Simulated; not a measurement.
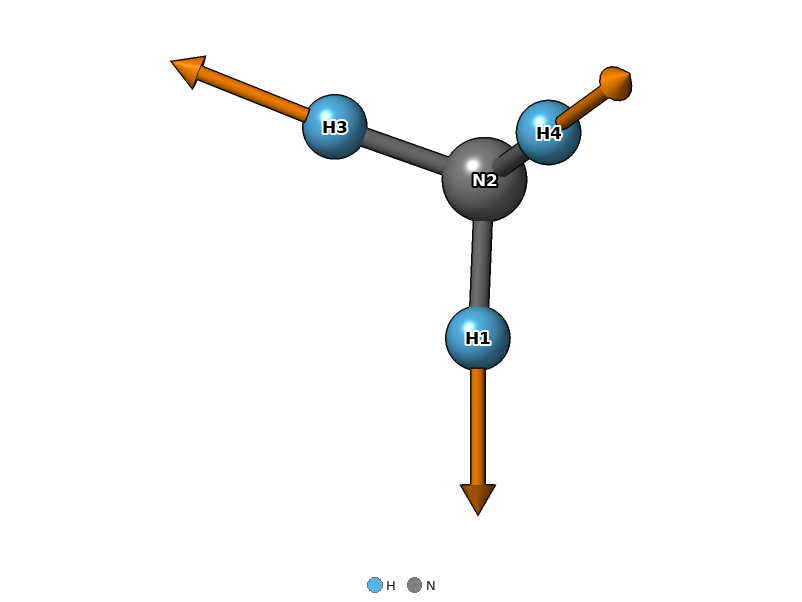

The arrows show one normal mode. Harmonic vibrations computed with RKS PBE0-D4/def2-TZVP at a stationary point of the same level.

**Describe the motion.**

Mostly in-phase stretching of 3 N–H bonds.

**Estimate its harmonic wavenumber.**

3502 cm⁻¹; it is mode 4 of 6 counted from the lowest.

Run time: the PBE0-D4/def2-TZVP vibrational analysis behind this (4 atoms in its input) needed 1.3 s of wall time on 4 threads of Arm Neoverse V2. The host was shared with other jobs. The program was a development build.
